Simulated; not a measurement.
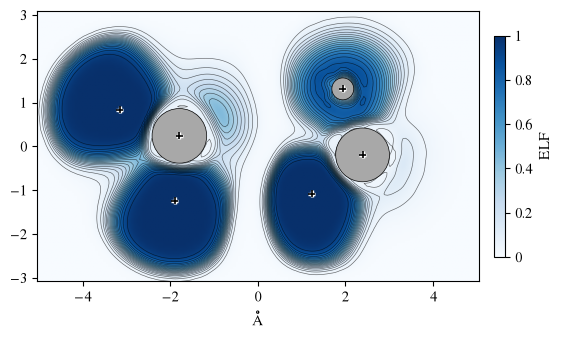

The electron localisation function on a plane through atoms (crosses mark nuclei in the plane; grey discs cover the cores).

These are results of an electronic-structure code, RKS PBE0-D4/def2-TZVPP, not measurements.

Candidates:
A. C2H8GaN
B. F3HSi···SiH4
C. H4O2SZn

Question: Which system is this?

Answer: Candidate B: F3HSi···SiH4 on the plane of atoms F5, Si1 and H7, which holds Si, F and H. Si1···Si2 (4.20 Å): the ELF dips to about 0 between them: a weak contact between the two molecules. Si–F (1.57 Å): the ELF peaks at about 0.85 in the valence shell of F, 0.6 Å from its nucleus, and is about 0.50 at the midpoint.

Cost: 3 timed runs behind this (PBE0-D4/def2-TZVPP) took 0.8 to 2.6 s of wall time each, on 8 threads of various AMD EPYC and Intel Xeon processors. Shared hosts; development build.
